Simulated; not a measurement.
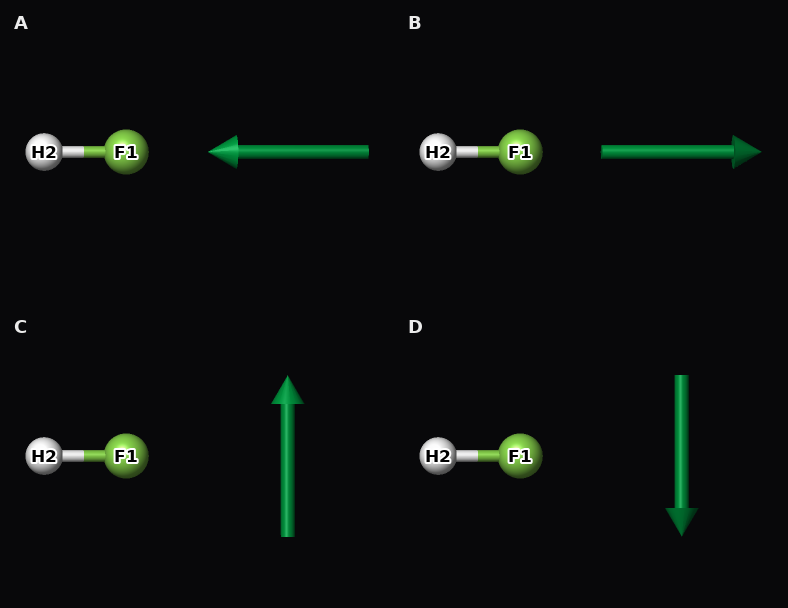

The same molecule four times, each with an arrow. Computed geometry: PBE0-D4/def2-TZVP optimisation. Method: RKS PBE0-D4/def2-TZVP.

Which arrow points along the dipole moment, from the negative to the positive end?

A. The dipole moment is 1.93 D; it points from the side of F1 to the side of H2 (the outermost atoms at the two ends).

Time and hardware: the PBE0-D4/def2-TZVP relaxation behind this (2 atoms in its input) took 0.65 s on 4 threads of virtual AMD Turin. The host was shared, and the program was a development build.
